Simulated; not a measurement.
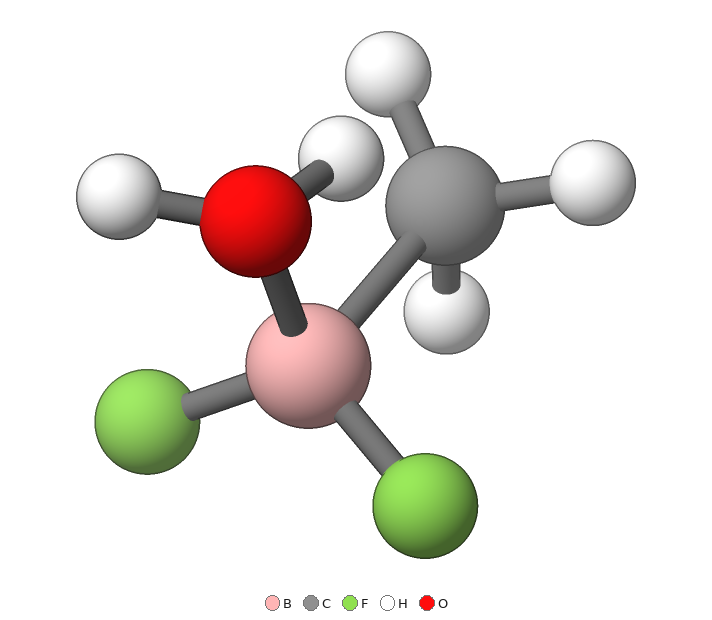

The computed structure is the end point of a PBE0-D4/def2-TZVP saddle-point search. Level of theory: RKS PBE0-D4/def2-TZVPP.

Q: Give the LUMO energy (Kohn–Sham orbital) at this level.

A: 0.52 eV.

Q: What is the HOMO energy (Kohn–Sham orbital)?

A: −8.90 eV.

Time and hardware: a run of the PBE0-D4/def2-TZVPP calculation behind this (10 atoms in its input) took 3.3 s of wall time on 4 threads of Arm Neoverse N1. The host was shared, and the program was a development build.
